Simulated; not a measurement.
# 1T-TiSe2 bilayer (AA) in a perpendicular field

What dipole does a perpendicular field induce in the 1T-TiSe2 bilayer (AA)? A positive field points along +c.

Program: an electronic-structure code. Level of theory: plane-wave DFT, LDA, built-in PAW, in the first sound run; inputs show where later runs differ. Results are calculated unless marked as measured.

## Step 1: Starting point

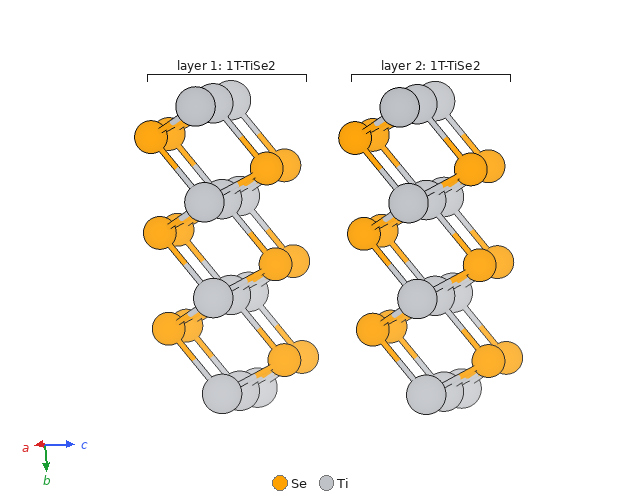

Start, viewed from the side, with the c axis across the page; selenium orange, titanium light grey. 2×3×1 cells are drawn. Some periodic images of atoms are drawn too.

The cell holds 6 atoms: 4 Se and 2 Ti. Cell: a = 3.540 Å, b = 3.540 Å, c = 50.810 Å, α = 90.0°, β = 90.0°, γ = 120.0°. Regions: layer 1: 1T-TiSe2, 3 atoms (2 Se and 1 Ti); layer 2: 1T-TiSe2, 3 atoms (2 Se and 1 Ti). Vacuum lies along c.

## Step 2: Relaxing the slab

The starting cell is a guess, so the in-plane lattice and the atoms are relaxed first, with the slab cut off from its images along the normal.

Input file input.yaml:

```yaml
crystal:
  lattice:
    - [3.54, 0.0, 0.0]
    - [-1.77, 3.0657299294, 0.0]
    - [0.0, 0.0, 50.8098751825]
  atoms:
    - { symbol: Se, position: [0.6666666667, 0.3333333333, 0.4024808155] }
    - { symbol: Ti, position: [0.0, 0.0, 0.4359874673] }
    - { symbol: Se, position: [0.3333333333, 0.6666666667, 0.4694941191] }
    - { symbol: Se, position: [0.6666666667, 0.3333333333, 0.5305058809] }
    - { symbol: Ti, position: [0.0, 0.0, 0.5640125327] }
    - { symbol: Se, position: [0.3333333333, 0.6666666667, 0.5975191845] }
  periodic: [true, true, false]
kpoints:
  mp_grid: { grid: [12, 12, 1] }
hamiltonian:
  xc: lda
scf:
  occupations: { method: fermi_dirac, width: 0.05 }
  convergence: { dr2_threshold: 1.0e-09 }
relax:
  f_tol: 0.004
  max_steps: 90
  cell: {}
output:
  write_potential: true
  write_density: true
  volumetric_format: npy
```

Started as:

```bash
dft run input.yaml --threads 4 --pin off --max-ram 12288MiB --backend cpu --events-out ev --progress --plain --runs-dir out
```

Numbers of over 12 decimals in the logs are rounded to 6 here.

Output:

```text
Warning: relax.cell: scf.convergence.dr2_threshold = 1e-9 eV is looser than the 1.51361065235e-10 eV advised for a relaxation that steers and ends on the stress (1e-10 eV for each atom of the cell: 6, times the square of relax.cell.stress_2d_tol = 0.05 N/m over 19.9 Å (the atoms' height at the walk's start and 5 Å past either face), 2.511e-2 GPa, over a crystal's default 0.05). What an SCF threshold leaves in a stress goes as its square root, and in the free energy as the threshold itself, and one threshold admits the most on a small cell: [figures from the program's tests cut] Set scf.convergence.dr2_threshold to 1.51361065235e-10 eV or tighter. [rest of the remark cut]
Engine: dft, aarch64-unknown-linux-gnu
Pseudopotentials: kind: paw
Pseudopotential: Se, paw, valence charge 16, recommended cutoff 420 eV (normal), Se.paw
Pseudopotential: Ti, paw, valence charge 12, recommended cutoff 420 eV (normal), Ti.paw
Functional definition: SPW92
  exchange = slater_x
  correlation = pw_c
Crystal: 6 atoms, lattice volume = 551.424 Å³
Basis set: ecut = 420 eV, 10663 PW (Γ)
Bands: 53, of which v1, the nominal top of the filled ones, is band 44 counted from 1 (43 counted from 0)
Symmetry: 12 space group operations
Space group: P-3m1 (ITA 164), of the structure as read, at distance tolerance 8.2e-5 Å
k-points: 19 of 144
Non-local potential: Se, projectors of the file, l = 0: 2, l = 1: 2, l = 2: 3, l = 3: 1
Non-local potential: Ti, projectors of the file, l = 0: 3, l = 1: 2, l = 2: 3, l = 3: 1
PAW form: soft (Blöchl's): semilocal exchange-correlation on the pseudo side does not see the compensation charge
PAW frozen core: Se, regenerated for the run's functional, and the local potential with it (the file was generated under x = pbe(κ = 0.804, μ = 0.219515), c = pbe(β = 0.066725))
PAW frozen core: Ti, regenerated for the run's functional, and the local potential with it (the file was generated under x = pbe(κ = 0.804, μ = 0.219515), c = pbe(β = 0.066725))
PAW one-centre angular grid: Se, 590 points (default); XC on 64 Gauss nodes
PAW one-centre angular grid: Ti, 590 points (default); XC on 64 Gauss nodes
Initial density: superposition of atomic densities (neutral atoms: chi_scale 0, normalization atom), corrected by the library's trained network
Initial wavefunctions: pseudopotential atomic-orbital guess
Functional: x = slater, c = lda
SCF iter   1: F=—  HF=-26439.451594 eV  |F-HF|=—  |Δ(HF+E_count)|=         —  Δρ=2.37e-3  dr2=4.61e-2  ethr=1.77e-3  ⟨swp⟩=12.4  Hψ=4731  notcnv=0
preconditioner: auto → LDOS  [metal: Δε(μ)=0.024 eV  Ē_g=6.470 eV  σ=0.050 eV  W_gap=0.12  n_scr=32 (ndim 8)  ℏωp=8.9 eV  f_vac=0.734  D(μ)=1.69/eV (n_scr^D=12)  β→1.0]
SCF iter   2: F=—  HF=-26439.456021 eV  |F-HF|=—  |Δ(HF+E_count)|=   4.43e-3  Δρ=2.52e-3  dr2=1.69e-1  ethr=5.24e-5  ⟨swp⟩=4.0  Hψ=2812  notcnv=0  defer=16
SCF iter   3: F=—  HF=-26439.442909 eV  |F-HF|=—  |Δ(HF+E_count)|=   1.31e-2  Δρ=1.53e-3  dr2=4.10e-2  ethr=5.24e-5  ⟨swp⟩=2.5  Hψ=1442  notcnv=0  defer=16
SCF iter   4: F=—  HF=-26439.439818 eV  |F-HF|=—  |Δ(HF+E_count)|=   3.09e-3  Δρ=2.27e-4  dr2=1.98e-3  ethr=4.66e-5  ⟨swp⟩=2.3  Hψ=1328  notcnv=0  defer=16
SCF iter   5: F=—  HF=-26439.439421 eV  |F-HF|=—  |Δ(HF+E_count)|=   3.97e-4  Δρ=5.49e-5  dr2=5.83e-5  ethr=2.25e-6  ⟨swp⟩=2.7  Hψ=1369  notcnv=0  defer=16
SCF iter   6: F=—  HF=-26439.439407 eV  |F-HF|=—  |Δ(HF+E_count)|=   1.38e-5  Δρ=1.70e-5  dr2=8.79e-6  ethr=6.62e-8  ⟨swp⟩=3.4  Hψ=1731  notcnv=0  defer=16
SCF iter   7: F=—  HF=-26439.439411 eV  |F-HF|=—  |Δ(HF+E_count)|=   3.39e-6  Δρ=5.17e-6  dr2=1.68e-7  ethr=9.99e-9  ⟨swp⟩=2.8  Hψ=1395  notcnv=0  defer=16
SCF iter   8: F=—  HF=-26439.439442 eV  |F-HF|=—  |Δ(HF+E_count)|=   3.09e-5  Δρ=2.07e-6  dr2=3.52e-8  ethr=1.90e-10  ⟨swp⟩=4.1  Hψ=2473  notcnv=0  defer=16
SCF iter   9: F=-26439.439442 eV  HF=-26439.439442 eV  |F-HF|=7.59e-9  |Δ(HF+E_count)|=   1.10e-7  Δρ=3.20e-7  dr2=4.09e-10  ethr=1.14e-12  ⟨swp⟩=10.1  Hψ=7596  notcnv=0
SCF 1 converged in 9 iterations: F = -26439.439442 eV  dr2 = 4.09e-10
  greatest PAW one-centre occupation: 1.000 electrons in one spin orbital (limit 2), on the Se atom at site 3 (counted from 0), in its partial waves of l = 2
relax step   1: F+E_penalty+E_count = -26439.43944169 eV  Δ(F+E_penalty+E_count) = +0.000e0 eV  max|allowed force component| = 1.860e0 eV/Å  Δτ_max = 0.0000 Å  P = -12.329 N/m  Ω = 551.424 Å³  fix = [c, alpha, beta]  reactions: c -0.000 N/m  (9 SCF iters, accepted)
Crystal: 6 atoms, lattice volume = 538.299 Å³
Basis set: ecut = 420 eV, 10495 PW (Γ)
Initial density: handed on by an earlier stage of this run
Initial wavefunctions: those handed on with the density
iter 1 solved again at ethr=9.15e-4 eV; its pass at ethr=3.10e-3 eV (dr2=8.05e-1 eV) is discarded
SCF iter   1: F=—  HF=-26440.392239 eV  |F-HF|=—  |Δ(HF+E_count)|=         —  Δρ=7.14e-3  dr2=8.04e-1  ethr=9.15e-4  ⟨swp⟩=1.7  Hψ=6064  notcnv=0
preconditioner: auto → LDOS  [metal: Δε(μ)=0.021 eV  Ē_g=6.883 eV  σ=0.050 eV  W_gap=0.10  n_scr=32 (ndim 8)  ℏωp=9.1 eV  f_vac=0.742  D(μ)=2.13/eV (n_scr^D=12)  β→1.0]
SCF iter   2: F=—  HF=-26440.479277 eV  |F-HF|=—  |Δ(HF+E_count)|=   8.70e-2  Δρ=9.04e-3  dr2=1.49e0  ethr=9.14e-4  ⟨swp⟩=4.0  Hψ=1793  notcnv=0
SCF iter   3: F=—  HF=-26440.292685 eV  |F-HF|=—  |Δ(HF+E_count)|=   1.87e-1  Δρ=1.77e-3  dr2=3.98e-2  ethr=9.14e-4  ⟨swp⟩=2.8  Hψ=1603  notcnv=0  defer=22
SCF iter   4: F=—  HF=-26440.284608 eV  |F-HF|=—  |Δ(HF+E_count)|=   8.08e-3  Δρ=4.97e-4  dr2=2.96e-3  ethr=4.52e-5  ⟨swp⟩=2.9  Hψ=1588  notcnv=0  defer=28
SCF iter   5: F=—  HF=-26440.283741 eV  |F-HF|=—  |Δ(HF+E_count)|=   8.67e-4  Δρ=1.05e-4  dr2=1.79e-4  ethr=3.37e-6  ⟨swp⟩=3.0  Hψ=1636  notcnv=0  defer=28
SCF iter   6: F=—  HF=-26440.283719 eV  |F-HF|=—  |Δ(HF+E_count)|=   2.22e-5  Δρ=3.03e-5  dr2=2.77e-5  ethr=2.04e-7  ⟨swp⟩=3.6  Hψ=2154  notcnv=0  defer=28
SCF iter   7: F=—  HF=-26440.283715 eV  |F-HF|=—  |Δ(HF+E_count)|=   4.04e-6  Δρ=1.21e-5  dr2=5.35e-6  ethr=3.15e-8  ⟨swp⟩=2.9  Hψ=1458  notcnv=0  defer=28
SCF iter   8: F=—  HF=-26440.283746 eV  |F-HF|=—  |Δ(HF+E_count)|=   3.11e-5  Δρ=4.97e-6  dr2=5.69e-7  ethr=6.08e-9  ⟨swp⟩=2.9  Hψ=1451  notcnv=0  defer=28
SCF iter   9: F=—  HF=-26440.283746 eV  |F-HF|=—  |Δ(HF+E_count)|=   7.11e-8  Δρ=9.98e-7  dr2=8.72e-9  ethr=6.47e-10  ⟨swp⟩=3.0  Hψ=1610  notcnv=0  defer=28
SCF iter  10: F=-26440.283746 eV  HF=-26440.283746 eV  |F-HF|=6.40e-10  |Δ(HF+E_count)|=   1.25e-8  Δρ=2.62e-7  dr2=9.24e-10  ethr=1.14e-12  ⟨swp⟩=12.2  Hψ=7239  notcnv=0
SCF 2 converged in 10 iterations: F = -26440.283746 eV  dr2 = 9.24e-10
[...]
SCF iter   6: F=—  HF=-26440.380944 eV  |F-HF|=—  |Δ(HF+E_count)|=   5.91e-6  Δρ=2.55e-5  dr2=7.61e-6  ethr=9.18e-8  ⟨swp⟩=3.0  Hψ=1598  notcnv=0  defer=20
SCF iter   7: F=—  HF=-26440.380978 eV  |F-HF|=—  |Δ(HF+E_count)|=   3.48e-5  Δρ=8.42e-6  dr2=5.02e-7  ethr=8.65e-9  ⟨swp⟩=2.9  Hψ=1535  notcnv=0  defer=20
SCF iter   8: F=—  HF=-26440.380979 eV  |F-HF|=—  |Δ(HF+E_count)|=   2.71e-7  Δρ=1.99e-6  dr2=2.85e-8  ethr=5.70e-10  ⟨swp⟩=2.9  Hψ=1564  notcnv=0  defer=20
SCF iter   9: F=-26440.380979 eV  HF=-26440.380979 eV  |F-HF|=6.40e-10  |Δ(HF+E_count)|=   1.46e-8  Δρ=4.31e-7  dr2=5.14e-10  ethr=1.14e-12  ⟨swp⟩=10.5  Hψ=8296  notcnv=0
SCF 3 converged in 9 iterations: F = -26440.380979 eV  dr2 = 5.14e-10
relax step   3: F+E_penalty+E_count = -26440.38097858 eV  Δ(F+E_penalty+E_count) = -9.723e-2 eV  max|allowed force component| = 8.810e-2 eV/Å  Δτ_max = 0.1945 Å  P = -0.429 N/m  Ω = 519.447 Å³  energy of the carried Pulay correction = +1.613e-3 eV  fix = [c, alpha, beta]  reactions: c -0.000 N/m  (9 SCF iters, accepted)
[...]
relax step   4: F+E_penalty+E_count = -26440.39801725 eV  Δ(F+E_penalty+E_count) = -1.704e-2 eV  max|allowed force component| = 1.783e-1 eV/Å  Δτ_max = 0.1945 Å  P = +0.198 N/m  Ω = 513.813 Å³  energy of the carried Pulay correction = +1.907e-3 eV  fix = [c, alpha, beta]  reactions: c +0.000 N/m  (10 SCF iters, accepted)
[...]
relax step   5: F+E_penalty+E_count = -26440.40399488 eV  Δ(F+E_penalty+E_count) = -5.978e-3 eV  max|allowed force component| = 1.503e-2 eV/Å  Δτ_max = 0.0529 Å  P = -0.058 N/m  Ω = 517.889 Å³  energy of the carried Pulay correction = +1.694e-3 eV  fix = [c, alpha, beta]  reactions: c -0.000 N/m  (9 SCF iters, accepted)
[...]
relax step   6: F+E_penalty+E_count = -26440.40413487 eV  Δ(F+E_penalty+E_count) = -1.400e-4 eV  max|allowed force component| = 2.822e-3 eV/Å  Δτ_max = 0.0047 Å  P = -0.007 N/m  Ω = 517.178 Å³  energy of the carried Pulay correction = +1.731e-3 eV  fix = [c, alpha, beta]  reactions: c -0.000 N/m  (7 SCF iters, accepted)
Initial wavefunctions: pseudopotential atomic-orbital guess (no wavefunctions were taken with the density)
iter 1 solved again at ethr=3.98e-6 eV; its pass at ethr=3.10e-3 eV (dr2=3.50e-3 eV) is discarded
SCF iter   1: F=—  HF=-26440.402684 eV  |F-HF|=—  |Δ(HF+E_count)|=         —  Δρ=3.10e-5  dr2=9.35e-7  ethr=3.98e-6  ⟨swp⟩=4.8  Hψ=7837  notcnv=0
eigensolver tolerance schedule: the retry pair's looser diagonalisation over-reported the residual by 3743.82 of it (diagonalisation noise at an unbounded share of the residual, at the tolerance the schedule requests for it); recorded, not acted on — ethr = c·dr2/N_el stays at c = 1.0e-1
preconditioner: auto → LDOS  [insulator: Δε(μ)=0.133 eV  Ē_g=7.229 eV  σ=0.050 eV  W_gap=0.50  n_scr=32 (ndim 8)  ℏωp=9.2 eV  f_vac=0.752  D(μ)=1.66/eV (n_scr^D=12)  ε∞_Penn≈2.6  β→1.0]
SCF iter   2: F=—  HF=-26440.402588 eV  |F-HF|=—  |Δ(HF+E_count)|=   9.59e-5  Δρ=1.29e-5  dr2=3.65e-6  ethr=1.06e-9  ⟨swp⟩=5.1  Hψ=3010  notcnv=0
SCF iter   3: F=—  HF=-26440.402587 eV  |F-HF|=—  |Δ(HF+E_count)|=   1.18e-6  Δρ=9.80e-6  dr2=1.32e-6  ethr=1.06e-9  ⟨swp⟩=2.8  Hψ=1927  notcnv=0
SCF iter   4: F=—  HF=-26440.402587 eV  |F-HF|=—  |Δ(HF+E_count)|=   8.66e-8  Δρ=1.55e-6  dr2=8.97e-9  ethr=1.06e-9  ⟨swp⟩=2.7  Hψ=1383  notcnv=0
SCF iter   5: F=—  HF=-26440.402587 eV  |F-HF|=—  |Δ(HF+E_count)|=   7.59e-9  Δρ=4.84e-7  dr2=2.52e-9  ethr=1.02e-11  ⟨swp⟩=4.1  Hψ=2321  notcnv=0
SCF iter   6: F=-26440.402587 eV  HF=-26440.402587 eV  |F-HF|=2.18e-10  |Δ(HF+E_count)|=  3.27e-10  Δρ=1.96e-7  dr2=5.25e-10  ethr=1.14e-12  ⟨swp⟩=14.9  Hψ=7231  notcnv=0
SCF 7 converged in 6 iterations: F = -26440.402587 eV  dr2 = 5.25e-10
relax step   7: F+E_penalty+E_count = -26440.40258698 eV  Δ(F+E_penalty+E_count) = +1.548e-3 eV  max|allowed force component| = 2.779e-3 eV/Å  Δτ_max = 0.0000 Å  P = -0.014 N/m  Ω = 517.178 Å³  fix = [c, alpha, beta]  reactions: c -0.000 N/m  stress off target by 1.41e-2 N/m on what of the cell is left free  SCF on the basis re-selected at this cell (its energy is not comparable with the rows above)  (6 SCF iters)
basis re-selected at this cell: Δ(F+E_penalty+E_count) = +1.548e-3 eV, ΔP = -0.008 N/m vs the last step (what re-selecting the basis moved, of the pressure what is left beyond the Pulay correction that the steps carried, after the strain that the cell walked since its last selection, with what the two solves' SCF thresholds leave and, on support functions, any second-order correction that the steps lacked; it is no m [...]
WARN: The output density's exchange-correlation potential varies sharply where the density is thin. Do not read a vacuum level from v_tot or v_xc, or from such a field of the output density. On a cell that repeats whose density bears no net charge and no dipole along the vacuum's axis use v_es (v_loc + v_h of the components); under efield.dipole_correction with no amplitude use v_es + v_field, which holds any externa [...]
SCF converged after 6 iterations
Free energy (F): -26440.402587 eV
Harris-Foulkes:  -26440.402587 eV  (|F-HF|=2.18e-10)
Internal energy: -26440.389147 eV  (E = F + TS)
E sigma→0 (E₀):  -26440.395867 eV
Entropy (-TS):   -0.013440 eV (-2.240 meV/atom)
Fermi energy:    -5.572051 eV
--- Per-component energies (eV) ---
  E_band       = -3181.575205
  E_kinetic    = 1026.585773
  E_local      = -628384.683136  (includes V_loc(G=0)·N_el)
  E_nonlocal   = -2335.747268
  E_hartree    = 313320.240905
  E_xc         = -611.841753
  E_vxc        = -642.576550  (∫ρ·V_xc dr)
  E_paw        = -9303.690388  (= ΣΔE_a)
  E_vpaw       = 514.376272  (= ΣTr[D̂ρ^β])
  E_aug_tail   = -0.002154  (compensation charges beyond the density's cutoff)
  E_ewald      = 299839.227525
  E_core_change = 9.521350  (= ΣΔE_core)
  E_smearing   = -0.013440  (= −TS)
  E_closure    = 0.000000  (closes the sum)
  Σ components = -26440.402587   (vs F -26440.402587, Δ=0.00e0)
--- Forces (eV/Å), atoms counted from 1 ---
  atom   1  Se    -0.00000000     0.00000000     0.00277941
  atom   2  Ti     0.00000000    -0.00000000     0.00083703
  atom   3  Se     0.00000000    -0.00000000    -0.00245600
  atom   4  Se    -0.00000000     0.00000000     0.00245600
  atom   5  Ti    -0.00000000     0.00000000    -0.00083703
  atom   6  Se     0.00000000    -0.00000000    -0.00277941
  max |Σ_I F_I| component: 4.63e-18 eV/Å
--- 2D stress c σ (N/m, compression-positive) ---
       -0.014082      -0.000000      -0.000000
       -0.000000      -0.014082      -0.000000
       -0.000000      -0.000000      -0.000000
  P = ½ c Tr σ = -0.0141 N/m
--- Band table (eV; the first three rows and the last of 19) ---
  k-point 0: bands = [... 40 lower, -5.0027, -5.0027, -4.9912, -4.9912, -4.9235, -4.9235, -4.8626, -4.7652, ... 5 higher]
  k-point 1: bands = [... 40 lower, -5.8990, -5.7771, -5.5530, -5.4482, -4.9412, -4.8174, -4.4275, -4.4126, ... 5 higher]
  k-point 2: bands = [... 40 lower, -6.8745, -6.0725, -6.0504, -5.9365, -5.0785, -4.9485, -4.1929, -4.0779, ... 5 higher]
  k-point 18: bands = [... 40 lower, -8.0494, -8.0494, -7.7553, -7.7553, -4.2048, -4.2001, -4.0983, -4.0983, ... 5 higher]
  the weakly bound empty levels are not read free of the cell's end (no_gap_told)
--- Relaxed structure (6 steps of the walk, 6 accepted, 1 SCFs on fresh bases) ---
  F+E_penalty+E_count = -26440.40258698 eV   max|allowed force component| = 2.779e-3 eV/Å   (the final SCF, on the basis selected at the relaxed cell)
  cell:  # Å, volume = 517.1777 Å³
    - [3.428314, 0.0, 0]
    - [-1.714157, 2.969007, 0]
    - [0, 0, 50.8098751825]
  atoms:
    - { symbol: Se, position: [0.666667, 0.333333, 0.411939] }
    - { symbol: Ti, position: [6.873713544637265e-18, 0, 0.442458] }
    - { symbol: Se, position: [0.333333, 0.666667, 0.472749] }
    - { symbol: Se, position: [0.666667, 0.333333, 0.527251] }
    - { symbol: Ti, position: [-6.8737135446372654e-18, 0, 0.557542] }
    - { symbol: Se, position: [0.333333, 0.666667, 0.588061] }
```

Run time: 65 s. Hardware: 4 threads of Arm Neoverse V1, shared host; peak memory 1.2 GiB.

Step by step:

```tsv
step	energy less that of the first step (eV)	largest force component (eV/Å)	volume (Å³)
1	0.0000	1.8599	551.42
2	-0.8443	0.0642	538.30
3	-0.9415	0.0881	519.45
4	-0.9586	0.1783	513.81
5	-0.9646	0.0150	517.89
6	-0.9647	0.0028	517.18
7*	-0.9631	0.0028	517.18
```

Relaxation steps marked * repeat the geometry before them on a plane-wave basis chosen anew for their cell, so energy and pressure can jump there.

Forces are held to the 12 operations that the run works with; a distortion that breaks them can't arise in this run.

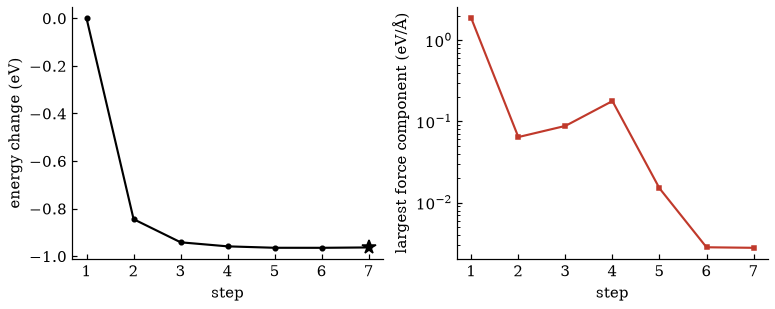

Energy and largest force along the relaxation. Stars mark steps on a basis chosen anew.

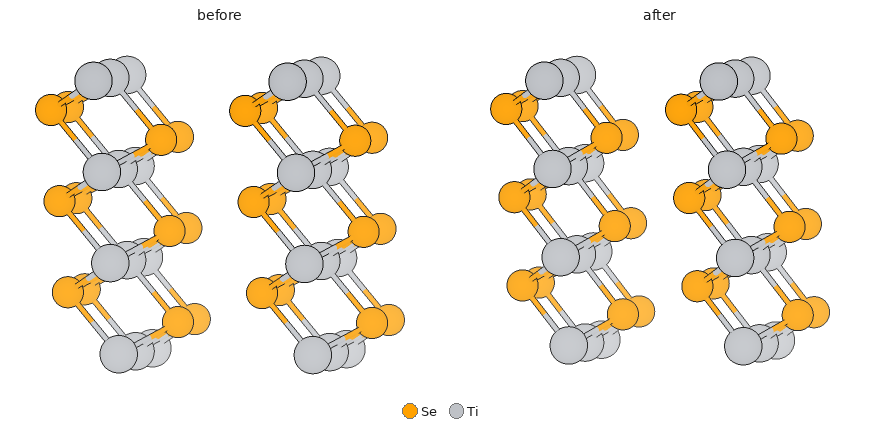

Before and after, at one scale.

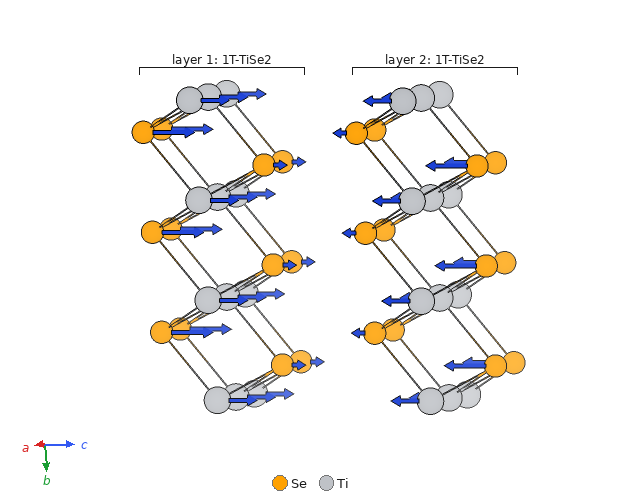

Displacements in the relaxation, exaggerated, measured against the changing cell; the longest in the cell stands for 0.48 Å. 2×3×1 cells are drawn. Some periodic images of atoms are drawn too.

```tsv
cell as run	before	after	change
a (Å)	3.540	3.428	-3.2 %
b (Å)	3.540	3.428	-3.2 %
```

The atoms that moved most (Å, along periodic axes as changes of fractional coordinates times the final cell, across vacuum about the mean position):

```tsv
atom	dx	dy	dz	length
Se6	0.000	0.000	-0.481	0.481
Se1	0.000	0.000	0.481	0.481
Ti2	0.000	0.000	0.329	0.329
Ti5	0.000	0.000	-0.329	0.329
Se4	0.000	0.000	-0.165	0.165
Se3	0.000	0.000	0.165	0.165
```

The relaxed structure:

```xyz
6
Lattice="3.4283 0.0000 0.0000 -1.7142 2.9690 0.0000 0.0000 0.0000 50.8099" Properties=species:S:1:pos:R:3
Se    1.7142    0.9897   20.9306
Ti    0.0000    0.0000   22.4812
Se    0.0000    1.9793   24.0203
Se    1.7142    0.9897   26.7895
Ti    0.0000    0.0000   28.3286
Se    0.0000    1.9793   29.8793
```

Numbers from this step:

| Quantity | Value |
| --- | --- |
| energy at zero smearing | -26440.3959 eV |

The lattice constant a goes from 3.540 to 3.428 Å.

(Part 1 of 4 ends here.)

[Logs are printed without paths, hosts, clocks, repeated set-up lines and the standing remarks that a program may print on its own settings, such as how far it seeks lower states.]

[Hosts, paths, dates, database ids (printed as entryN), source tags and the programs' standing remarks are cut or masked in the printed files.]

[Maps of the electrostatic potential energy from the program leave out the sawtooth potential of an applied field or a dipole correction, so their vacuum need not be flat; planar profiles and work functions include it.]
